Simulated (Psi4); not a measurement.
**LCCD/6-311+G(d,p) (density fitting, density fitting for correlation) run of CH5O+ (SMILES C[OH2+])**

Aim: the energy difference between two shapes of CH5O+ at LCCD/6-311+G** (density fitting, density fitting for correlation), from 2 runs. 

Program for the calculation: Psi4 1.11.

2 further runs of the same task are left out: 2 set aside as unsound or not needed.

### 1 Starting point

CH5O+ has 7 atoms, charge +1, and is taken as a singlet. As SMILES, `C[OH2+]`. The coordinates come from a PBE0-D4/def2-TZVP relaxation.

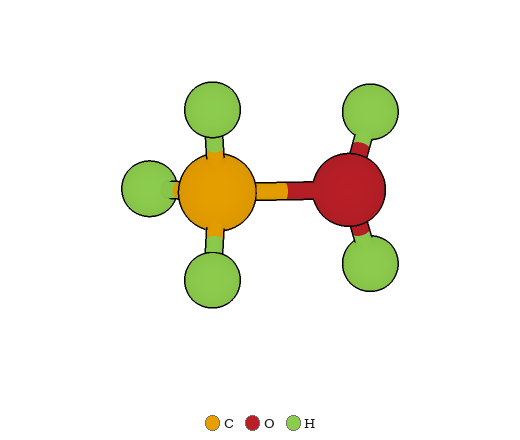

Viewed from a chosen angle; carbon amber, oxygen red, hydrogen green.

### 2 The energy at LCCD/6-311+G(d,p) (density fitting, density fitting for correlation)

Input file calc.in:

```
memory 1600 mb

molecule {
  1 1
  C     -0.58619304    -0.83828251    -0.62946777
  O      0.58449229     0.96130368     1.21547184
  H     -0.02532233    -2.70174144     0.02192082
  H     -2.60914486    -0.55293386    -0.43463701
  H      0.11319459    -0.39703146    -2.50993424
  H      0.11130487     2.72196151     0.96413827
  H      2.41166848     0.80672408     1.37250808
  units bohr
}

set basis 6-311+G**
set reference rhf
set scf_type disk_df
set freeze_core true
set cc_type df

energy_value = energy("lccd")
```

Run with:

```sh
$ psi4 -n 1 calc.in calc.out
```

calc.out:

```text
Psi4 1.11 release

   => Loading Basis Set <=

    Name: 6-311+G**
    Role: ORBITAL
    Keyword: BASIS

         ---------------------------------------------------------
                                   SCF
                              RHF Reference
                        1 Threads,   1525 MiB Core
         ---------------------------------------------------------

  ==> Geometry <==

    Molecular point group: c1
    Full point group: C1

    Geometry (in Bohr), charge = 1, multiplicity = 1:

       Center              X                  Y                   Z               Mass
    ------------   -----------------  -----------------  -----------------  -----------------
         C           -0.656311677265    -0.995471772498    -0.971453356912    12.000000000000
         O            0.514373652735     0.804114417502     0.873486253088    15.994914619570
         H           -0.095440967265    -2.858930702498    -0.320064766912     1.007825032230
         H           -2.679263497265    -0.710123122498    -0.776622596912     1.007825032230
         H            0.043075952735    -0.554220722498    -2.851919826912     1.007825032230
         H            0.041186232735     2.564772247502     0.622152683088     1.007825032230
         H            2.341549842735     0.649534817502     1.030522493088     1.007825032230

  Running in c1 symmetry.

  Rotational constants: A =      3.49444  B =      0.71649  C =      0.68735 [cm^-1]
  Rotational constants: A = 104760.52910  B =  21479.92567  C =  20606.17387 [MHz]
  Nuclear repulsion =   46.000043810467659

  Charge       = 1
  Multiplicity = 1
  Electrons    = 18
  Nalpha       = 9
  Nbeta        = 9

  ==> Algorithm <==

  SCF Algorithm Type is DISK_DF.
  DIIS enabled.
  MOM disabled.
  Fractional occupation disabled.
  Guess Type is SAD.
  Energy threshold   = 1.00e-08
  Density threshold  = 1.00e-08
  Integral threshold = 1.00e-12

  ==> Primary Basis <==

  Basis Set: 6-311+G**
    Blend: 6-311+G**
    Number of shells: 40
    Number of basis functions: 74
    Number of Cartesian functions: 76
    Spherical Harmonics?: true
    Max angular momentum: 2

   => Loading Basis Set <=

    Name: (6-311+G** AUX)
    Role: JKFIT
    Keyword: DF_BASIS_SCF

  ==> Integral Setup <==

  ==> DiskDFJK: Density-Fitted J/K Matrices <==

    J tasked:                  Yes
    K tasked:                  Yes
    wK tasked:                  No
    Integrals threads:           1
    Memory [MiB]:             1144
    Algorithm:                Core
    Integral Cache:           SAVE
    Schwarz Cutoff:          1E-12
    Fitting Condition:       1E-10

   => Auxiliary Basis Set <=

  Basis Set: (6-311+G** AUX)
    Blend: HEAVY-AUG-CC-PVTZ-JKFIT
    Number of shells: 110
    Number of basis functions: 358
    Number of Cartesian functions: 437
    Spherical Harmonics?: true
    Max angular momentum: 4

  Minimum eigenvalue in the overlap matrix is 2.4643508056E-03.
  Reciprocal condition number of the overlap matrix is 3.2083015759E-04.
    Using symmetric orthogonalization.

  ==> Pre-Iterations <==

  SCF Guess: Superposition of Atomic Densities via on-the-fly atomic UHF (no occupation information).

   -------------------------
    Irrep   Nso     Nmo
   -------------------------
     A         74      74
   -------------------------
    Total      74      74
   -------------------------

  ==> Iterations <==

                           Total Energy        Delta E     RMS |[F,P]|

   @DF-RHF iter SAD:  -115.15219123729273   -1.15152e+02   0.00000e+00
   @DF-RHF iter   1:  -115.32517610129555   -1.72985e-01   4.13717e-03 DIIS/ADIIS
   @DF-RHF iter   2:  -115.38078142491230   -5.56053e-02   1.10327e-03 DIIS/ADIIS
   @DF-RHF iter   3:  -115.38480629918814   -4.02487e-03   4.37355e-04 DIIS/ADIIS
   @DF-RHF iter   4:  -115.38541172383076   -6.05425e-04   1.27624e-04 DIIS/ADIIS
   @DF-RHF iter   5:  -115.38546109526246   -4.93714e-05   3.26888e-05 DIIS
   @DF-RHF iter   6:  -115.38546603774185   -4.94248e-06   7.79149e-06 DIIS
   @DF-RHF iter   7:  -115.38546634816385   -3.10422e-07   1.99816e-06 DIIS
   @DF-RHF iter   8:  -115.38546637108033   -2.29165e-08   3.34338e-07 DIIS
   @DF-RHF iter   9:  -115.38546637184307   -7.62739e-10   6.55649e-08 DIIS
   @DF-RHF iter  10:  -115.38546637187200   -2.89333e-11   1.47357e-08 DIIS
   @DF-RHF iter  11:  -115.38546637187363   -1.63425e-12   2.27471e-09 DIIS
  Energy and wave function converged.

  ==> Post-Iterations <==

    Orbital Energies [Eh]
    ---------------------

    Doubly Occupied:

       1A    -20.946561     2A    -11.539807     3A     -1.746135
       4A     -1.224990     5A     -1.096866     6A     -0.972027
       7A     -0.919745     8A     -0.818673     9A     -0.791821

    Virtual:

      10A     -0.132611    11A     -0.072784    12A     -0.070574
      13A     -0.050293    14A      0.014303    15A      0.017912
      16A      0.039918    17A      0.061937    18A      0.064408
      19A      0.077883    20A      0.095219    21A      0.104709
      22A      0.133756    23A      0.181838    24A      0.309172
      25A      0.329414    26A      0.395168    27A      0.443621
      28A      0.471971    29A      0.566091    30A      0.577606
      31A      0.627895    32A      0.794030    33A      0.848002
      34A      0.876617    35A      0.926021    36A      1.051303
      37A      1.114572    38A      1.293087    39A      1.389949
      40A      1.451702    41A      1.476690    42A      1.513360
      43A      1.517688    44A      1.638340    45A      1.660391
      46A      1.782438    47A      1.789229    48A      1.824710
      49A      1.960310    50A      2.007936    51A      2.085356
      52A      2.225000    53A      2.261023    54A      2.449299
      55A      2.467696    56A      2.520622    57A      2.609320
      58A      2.609472    59A      2.668583    60A      2.756626
      61A      2.890000    62A      3.004442    63A      3.275184
      64A      3.361857    65A      3.732756    66A      3.847508
      67A      3.958495    68A      3.999809    69A      4.043306
      70A      5.272738    71A      5.756068    72A      5.842451
      73A     24.782793    74A     51.231433

    Final Occupation by Irrep:
              A
    DOCC [     9 ]
    NA   [     9 ]
    NB   [     9 ]

  @DF-RHF Final Energy:  -115.38546637187363

   => Energetics <=

    Nuclear Repulsion Energy =             46.0000438104676590
    One-Electron Energy =                -242.6577702174211026
    Two-Electron Energy =                  81.2722600350797961
    Total Energy =                       -115.3854663718736333

Computation Completed

Properties will be evaluated at   0.000000,   0.000000,   0.000000 [a0]

Properties computed using the SCF density matrix

 Multipole Moments:

 ------------------------------------------------------------------------------------
     Multipole            Electronic (a.u.)      Nuclear  (a.u.)        Total (a.u.)
 ------------------------------------------------------------------------------------

 L = 1.  Multiply by 2.5417464519 to convert [e a0] to [Debye]
 Dipole X            :          0.6515399           -0.1717733            0.4797667
 Dipole Y            :          0.9919113           -0.4488828            0.5430285
 Dipole Z            :          0.9812668           -1.1367621           -0.1554953
 Magnitude           :                                                    0.7411038

 ------------------------------------------------------------------------------------

	total time  =          0 seconds =       0.00 minutes
  Constructing Basis Sets for DFOCC...

   => Loading Basis Set <=

    Name: (6-311+G** AUX)
    Role: JKFIT
    Keyword: DF_BASIS_SCF

   => Loading Basis Set <=

    Name: (6-311+G** AUX)
    Role: RIFIT
    Keyword: DF_BASIS_CC

  Module DFOCC Options:
  ----------------------------------------------------------------------------
  ACTIVE                        => (empty)
  BASIS_RELATIVISTIC            => (empty)
  BENCH                         => (empty)
  CC_DIIS_MAX_VECS              => (empty)
  CC_DIIS_MIN_VECS              => (empty)
  CC_LAMBDA                     => (empty)
  CC_MAXITER                    => (empty)
  CC_TYPE                       => DF              !
  CHOLESKY                      => FALSE           !
  CHOLESKY_TOLERANCE            => (empty)
  CI_TYPE                       => (empty)
  COMPUT_S2                     => (empty)
  CUBEPROP_BASIS_FUNCTIONS      => (empty)
  CUBEPROP_FILEPATH             => (empty)
  CUBEPROP_ISOCONTOUR_THRESHOLD => (empty)
  CUBEPROP_ORBITALS             => (empty)
  CUBEPROP_TASKS                => (empty)
  CUBIC_BASIS_TOLERANCE         => (empty)
  CUBIC_BLOCK_MAX_POINTS        => (empty)
  CUBIC_GRID_OVERAGE            => (empty)
  CUBIC_GRID_SPACING            => (empty)
  CUTOFF                        => (empty)
  DDX                           => (empty)
  DEBUG                         => (empty)
  DERTYPE                       => (empty)
  DF_BASIS_CC                   => (empty)
  DIE_IF_NOT_CONVERGED          => (empty)
  DKH_ORDER                     => (empty)
  DOCC                          => (empty)
  DO_DIIS                       => (empty)
  DO_LEVEL_SHIFT                => (empty)
  DO_SCS                        => FALSE           !
  DO_SOS                        => FALSE           !
  E3_SCALE                      => (empty)
  EKT_IP                        => (empty)
  EXTERNAL_POTENTIAL_SYMMETRY   => (empty)
  E_CONVERGENCE                 => 1e-06           !
  FREEZE_CORE                   => TRUE            !
  FREEZE_CORE_POLICY            => (empty)
  FROZEN_DOCC                   => (empty)
  FROZEN_UOCC                   => (empty)
  HESS_TYPE                     => (empty)
  INTEGRAL_CUTOFF               => (empty)
  INTEGRAL_PACKAGE              => (empty)
  LEVEL_SHIFT                   => (empty)
  LINEQ_SOLVER                  => (empty)
  LITERAL_CFOUR                 => (empty)
  LS_THC_BASIS_TOLERANCE        => (empty)
  LS_THC_DF                     => (empty)
  LS_THC_PRUNING_SCHEME         => (empty)
  LS_THC_RADIAL_POINTS          => (empty)
  LS_THC_SPHERICAL_POINTS       => (empty)
  LS_THC_S_EPSILON              => (empty)
  LS_THC_WEIGHTS_TOLERANCE      => (empty)
  MAT_NUM_COLUMN_PRINT          => (empty)
  MAX_MOGRAD_CONVERGENCE        => (empty)
  MAX_RADIAL_MOMENT             => (empty)
  MBIS_D_CONVERGENCE            => (empty)
  MBIS_MAXITER                  => (empty)
  MBIS_PRUNING_SCHEME           => (empty)
  MBIS_RADIAL_POINTS            => (empty)
  MBIS_SPHERICAL_POINTS         => (empty)
  MOLDEN_WITH_VIRTUAL           => (empty)
  MOLDEN_WRITE                  => (empty)
  MO_DIIS_NUM_VECS              => (empty)
  MO_MAXITER                    => (empty)
  MO_STEP_MAX                   => (empty)
  MP2_AMP_TYPE                  => (empty)
  MP2_OS_SCALE                  => (empty)
  MP2_SOS_SCALE                 => (empty)
  MP2_SOS_SCALE2                => (empty)
  MP2_SS_SCALE                  => (empty)
  MP2_TYPE                      => (empty)
  MP_TYPE                       => (empty)
  NAT_ORBS                      => FALSE           !
  NUM_FROZEN_DOCC               => (empty)
  NUM_FROZEN_UOCC               => (empty)
  NUM_GPUS                      => (empty)
  OCC_ORBS_PRINT                => (empty)
  OEPROP                        => (empty)
  OO_SCALE                      => (empty)
  OPT_METHOD                    => (empty)
  ORBITAL_OPTIMIZER_PACKAGE     => (empty)
  ORB_OPT                       => FALSE           !
  ORB_RESP_SOLVER               => (empty)
  ORTH_TYPE                     => (empty)
  PARENT_SYMMETRY               => (empty)
  PCG_BETA_TYPE                 => (empty)
  PCG_CONVERGENCE               => (empty)
  PCG_MAXITER                   => (empty)
  PCM                           => (empty)
  PE                            => (empty)
  PPL_TYPE                      => (empty)
  PRINT                         => (empty)
  PRINT_NOONS                   => (empty)
  PROPERTIES                    => (empty)
  PROPERTIES_ORIGIN             => (empty)
  PUREAM                        => (empty)
  QCHF                          => (empty)
  QC_MODULE                     => (empty)
  RAS1                          => (empty)
  RAS2                          => (empty)
  RAS3                          => (empty)
  RAS4                          => (empty)
  READ_SCF_3INDEX               => (empty)
  REGULARIZATION                => (empty)
  REG_PARAM                     => (empty)
  RELATIVISTIC                  => (empty)
  REMP_A                        => (empty)
  RESTRICTED_DOCC               => (empty)
  RESTRICTED_UOCC               => (empty)
  RMS_MOGRAD_CONVERGENCE        => (empty)
  R_CONVERGENCE                 => (empty)
  SCF_TYPE                      => DISK_DF         !
  SCREENING                     => (empty)
  SCS_TYPE                      => (empty)
  SOCC                          => (empty)
  SOS_TYPE                      => (empty)
  TRIPLES_IABC_TYPE             => (empty)
  WFN                           => (empty)
  WFN_TYPE                      => DF-OLCCD        !
  WRITER_FILE_LABEL             => (empty)
  ZORA_BASIS_TOLERANCE          => (empty)
  ZORA_NR_DEBUG                 => (empty)
  ZORA_PRUNING_SCHEME           => (empty)
  ZORA_RADIAL_POINTS            => (empty)
  ZORA_SPHERICAL_POINTS         => (empty)

	For this residual convergence, default PCG convergence is:     1.00e-07
	For this energy convergence, default residual convergence is:     3.16e-07

 ==============================================================================
 ==============================================================================
 ==============================================================================

                       DF-LCCD

 ==============================================================================
 ==============================================================================
 ==============================================================================

	MO spaces...

	 FC   OCC   VIR   FV
	----------------------
	  2    7    65    0

	Number of basis functions in the DF-CC basis: 362

	Total memory requirement for DF+CC int:     19.38 MB

	Computing DF-MP2 energy ...
	=======================================================================
	Nuclear Repulsion Energy (a.u.)    :    46.00004381046766
	DF-HF Energy (a.u.)                :  -115.38546637187363
	REF Energy (a.u.)                  :  -115.38546637187363
	DF-MP2 Correlation Energy (a.u.)   :    -0.35905619239139
	DF-MP2 Total Energy (a.u.)         :  -115.74452256426503
	=======================================================================

 ==============================================================================
 ================ Performing DF-LCCD iterations... =============================
 ==============================================================================

  Iter       E_corr                  DE                 T2 RMS
  ----   ----------------      ----------------       ----------
   1      -0.3777945470         -0.0187383546         9.64e-05
   2      -0.3886342901         -0.0108397431         3.43e-05
   3      -0.3890430005         -0.0004087104         7.21e-06
   4      -0.3891306222         -0.0000876217         2.16e-06
   5      -0.3891499662         -0.0000193440         5.04e-07
   6      -0.3891515338         -0.0000015676         1.52e-07
   7      -0.3891525490         -0.0000010153         3.36e-08
   8      -0.3891523762          0.0000001729         9.75e-09

 ==============================================================================
 ===================== DF-LCCD ITERATIONS ARE CONVERGED =======================
 ==============================================================================

	=======================================================================
	================ LCCD FINAL RESULTS ===================================
	=======================================================================
	Nuclear Repulsion Energy (a.u.)    :    46.00004381046766
	SCF Energy (a.u.)                  :  -115.38546637187363
	REF Energy (a.u.)                  :  -115.38546637187363
	DF-LCCD Correlation Energy (a.u.)  :    -0.38915237618339
	DF-LCCD Total Energy (a.u.)        :  -115.77461874805702
	=======================================================================

	total time  =          3 seconds =       0.05 minutes

    Psi4 run time: 0:00:04.44
```

It took 5.7 s on 1 thread of AMD EPYC 7B13 (Zen 3), shared host; peak memory 0.23 GiB.

[end of part 1 of 2]
